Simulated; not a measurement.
# Magnetic state of 1 ML Fe on Re(0001), fcc site, 1 substrate layers from several starts, part 2 of 2

A self-consistent run ends on one state, which hangs on the start. Several orders of 1 ML Fe on Re(0001), fcc site, 1 substrate layers are therefore started and their energies compared.

Plane-wave spin-polarised DFT; first run at PBEsol; each input names its own settings.

So far: Set-up; A first, coarse relaxation; Relaxation.

### 4. Order 1, typed as ferro +

Level of this step: PBEsol; plane-wave spin-polarised DFT, collinear, PAW, self-consistent single point; PAW set soft_1.

The density is converged from the given moments; the state reached depends on that start.

All moments start parallel, the simplest order.

File input.yaml:

```yaml
crystal:
  lattice:
    - [2.76080004, 0.0, 0.0]
    - [-1.38040002, 2.39092297, 0.0]
    - [0.0, 0.0, 16.105004]
  atoms:
    - { symbol: Re, position: [0.0, 0.0, 0.44416749] }
    - { symbol: Fe, position: [0.66666667, 0.33333333, 0.55583251], spin: 2.8 }
magnetization:
  spin_polarized: true
kpoints:
  mp_grid: { grid: [14, 14, 1] }
hamiltonian:
  xc: pbesol
  pseudopotentials: { kind: paw, paw: { folder: soft_1 }, xc_functional: pbe }
scf:
  occupations: { method: fermi_dirac, width: 0.05 }
  lower_state_search: "off"
checkpoint:
  write: ground.run
  compress: false
  write_wavefunctions: false
  write_every: 100000
```

On the command line:

```bash
$ dft run input.yaml --threads 4 --pin off --max-ram 8192MiB --backend cpu --events-out ev --progress --plain --runs-dir out
```

Numbers of over 12 decimals in the logs are rounded to 6 here.

What it wrote:

```text
[...]
Crystal: 2 atoms, lattice volume = 106.307 Å³
Basis set: ecut = 420 eV, 2087 PW (Γ)
Bands: 21, of which v1, the nominal top of the filled ones, is band 16 counted from 1 (15 counted from 0)
Symmetry: 6 space group operations
[...]
k-points: 24 of 196 (time reversal used)
[...]
Starting moments: Σ|m| = 2.8 μB on 1 of 2 sites
[...]
SCF iter   1: F=—  HF=-15185.986117 eV  |F-HF|=—  |Δ(HF+E_count)|=         —  Δρ=6.84e-2 (↑2.71e-2 ↓6.84e-2)  dr2=1.55e1  dr2_m=1.51e0  M=1.394 μB ∫|m|=1.849 μB  β_m=0.30  ethr=3.10e-3  ⟨swp⟩=8.5  Hψ=6045  notcnv=0
[...]
SCF iter  31: F=-15184.578290 eV  HF=-15184.578290 eV  |F-HF|=7.66e-9  |Δ(HF+E_count)|=   1.22e-9  Δρ=1.16e-6 (↑9.25e-7 ↓1.16e-6)  dr2=8.69e-9  dr2_m=1.81e-10  M=0.269 μB ∫|m|=0.482 μB  ethr=1.40e-10  ⟨swp⟩=1.0  Hψ=2463  notcnv=0
[...]
SCF 1 converged in 31 iterations: F = -15184.578290 eV  dr2 = 8.69e-9
[...]
SCF converged after 31 iterations
Magnetization: 0.2693 μB (15.6346 up, 15.3654 down)
Absolute magnetization: 0.4820 μB (∫|ρ↑−ρ↓|, with the PAW one-centre terms)
[...]
Per-site moments (μB) at R_I (Å): [(-0.065430, 0.991270), (0.356591, 0.991270)]
Free energy (F): -15184.578290 eV
[...]
Internal energy: -15184.562333 eV  (E = F + TS)
E sigma→0 (E₀):  -15184.570311 eV
Entropy (-TS):   -0.015958 eV (-7.979 meV/atom)
Fermi energy:    1.721036 eV
[...]
```

Wall time 6.5 s (4 threads of Arm Neoverse V2, shared host); peak memory 0.44 GiB.

In the SCF lines HF is the Harris–Foulkes energy and dr2 the Hartree energy of the density residual, in eV; the loop may stop once dr2 is under the threshold and the program's other checks hold. Hψ counts applications of the Hamiltonian.

Site moment by atom:

```
atom  site moment (μB)
 Re1            -0.065
 Fe2             0.357
```

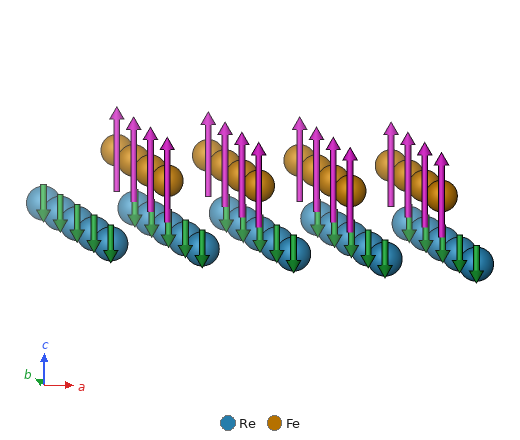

Site moment as arrows, the longest 0.357 μB. Up and down stand for the sign. Arrows give size and sign along the axis of quantisation, drawn up and down the page. Each arrow also spans its atom, so small moments look longer than they are. The two directions have two colours. 4×4×1 cells are drawn. Some periodic images of atoms are drawn too.

The run ends ferromagnetic, with moments up to 0.357 μB.

### 5. Run 2 (antiferro q=(0,1/2,0) +−)

Wavevectors q are in fractions of the reciprocal vectors of the first cell as typed.

Opposed moments come next; the k mesh has the same density, so that energies compare.

This order needs a doubled cell of 4 atoms.

input.yaml, the sections that differ from step 4:

```yaml
crystal:
  lattice:
    - [2.76080004, 0.0, 0.0]
    - [-2.76080004, 4.78184594, 0.0]
    - [0.0, 0.0, 16.105004]
  atoms:
    - { symbol: Re, position: [0.0, 0.0, 0.44416749] }
    - { symbol: Re, position: [0.0, 0.5, 0.44416749] }
    - { symbol: Fe, position: [0.66666667, 0.166666665, 0.55583251], spin: 2.8 }
    - { symbol: Fe, position: [0.66666667, 0.666666665, 0.55583251], spin: -2.8 }
kpoints:
  mp_grid: { grid: [14, 7, 1] }
# magnetization, hamiltonian, scf, checkpoint: as in step 4
```

What it wrote:

```text
[...]
Crystal: 4 atoms, lattice volume = 212.614 Å³
Basis set: ecut = 420 eV, 4163 PW (Γ)
Bands: 41, of which v1, the nominal top of the filled ones, is band 31 counted from 1 (30 counted from 0)
Symmetry: 2 space group operations
[...]
k-points: 32 of 98 (time reversal used)
[...]
Starting moments: Σ|m| = 5.6 μB on 2 of 4 sites
Starting magnetic order: antiferromagnet; a translation exchanges its spin sublattices: spin-degenerate at every k-point
[...]
SCF iter   1: F=—  HF=-30372.284340 eV  |F-HF|=—  |Δ(HF+E_count)|=         —  Δρ=4.58e-2 (↑4.58e-2 ↓4.58e-2)  dr2=2.68e1  dr2_m=2.16e0  M=0.000 μB ∫|m|=3.914 μB  β_m=0.30  ethr=3.10e-3  ⟨swp⟩=10.0  Hψ=7055  notcnv=0  defer=6
[...]
SCF iter  17: F=-30369.250397 eV  HF=-30369.250397 eV  |F-HF|=1.94e-9  |Δ(HF+E_count)|=   3.87e-9  Δρ=1.62e-6 (↑1.62e-6 ↓1.62e-6)  dr2=6.03e-9  dr2_m=4.05e-9  M=0.000 μB ∫|m|=4.135 μB  ethr=1.61e-10  ⟨swp⟩=3.1  Hψ=2853  notcnv=0
SCF 1 converged in 17 iterations: F = -30369.250397 eV  dr2 = 6.03e-9
[...]
SCF converged after 17 iterations
Magnetization: 0.0000 μB (31.0000 up, 31.0000 down)
Absolute magnetization: 4.1427 μB (∫|ρ↑−ρ↓|, with the PAW one-centre terms)
[...]
Per-site moments (μB) at R_I (Å): [(0.049093, 0.991270), (-0.049093, 0.991270), (1.762534, 0.991270), (-1.762534, 0.991270)]
Free energy (F): -30369.250397 eV
[...]
Internal energy: -30369.193000 eV  (E = F + TS)
E sigma→0 (E₀):  -30369.221699 eV
Entropy (-TS):   -0.057397 eV (-14.349 meV/atom)
Fermi energy:    1.743130 eV
[...]
```

Wall time 6.8 s (4 threads); peak memory 0.68 GiB; 26 s of CPU time.

Site moment by atom:

```
atom  site moment (μB)
 Re1              0.05
 Re2             -0.05
 Fe3              1.76
 Fe4             -1.76
```

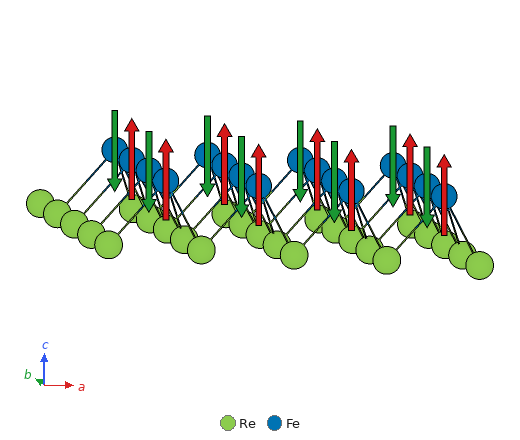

Site moment as arrows, the longest 1.76 μB. Up and down stand for the sign. Arrows give size and sign along the axis of quantisation, drawn up and down the page. The two directions have two colours. Bonds to atoms that aren't drawn are left out. 4×2×1 cells are drawn. Some periodic images of atoms are drawn too.

The run ends antiferromagnetic, with moments up to 1.76 μB, 23.5 meV an atom below the first run in free energy.

### 6. The states side by side

Lowest of the starts tried; no proof of the ground state. Ranking, by row:

```
             typed order        final state  order kept  energy over the lowest (meV an atom)  energy (meV a magnetic atom)  largest moment (μB)  net moment (μB a cell)  atoms
antiferro q=(0,1/2,0) +-  antiferromagnetic         yes                                     0                             0                1.763                       0      4
                 ferro +      ferromagnetic         yes                                 23.45                         46.91                0.357                   0.269      2
```

### 7. Outcome

```yaml
lowest_state_found: antiferromagnetic (typed antiferro q=(0,1/2,0) +−)
largest_site_moment_in_that_state: 1.76 μB
net_moment_a_cell_in_that_state: 0 μB
next_state: ferromagnetic, 46.9 meV a magnetic atom higher
```

**Reading.** Of the runs that finished, the antiferromagnetic state from the start «antiferro q=(0,1/2,0) +−» lies lowest, with moments up to 1.76 μB, 47 meV a magnetic atom below the next, a ferromagnetic state. A coupling run on the lowest state with moments reads a negative rotation (-351 meV a cell at q = (0.30, -0.30, 0.00) of its cell, a point of a coarse mesh), so another order, collinear or not, may lie lower; for orders in the ranking the self-consistent energies outweigh this reading.

To bear in mind: Only free energies at a smearing of 0.05 eV are compared; with states at the Fermi level the differences shift at zero width. Only the starts of this study were tried, which is no proof of the ground state: further patterns and wavevectors are not in the ranking. The program's own search for lower states was off in the run that this rests on.

[Logs and program files are shortened in this print: banners, set-up blocks, solver, clock and traceback lines can be left out without a mark of their own.]

[Logs are printed without paths, hosts, clocks, repeated set-up lines and the standing remarks that a program may print on its own settings, such as how far it seeks lower states.]

[Hosts, paths, dates, database ids (printed as entryN), source tags and the programs' standing remarks are cut or masked in the printed files.]

[Where a cell is said to come from a database of computed structures, the database is the Materials Project.]
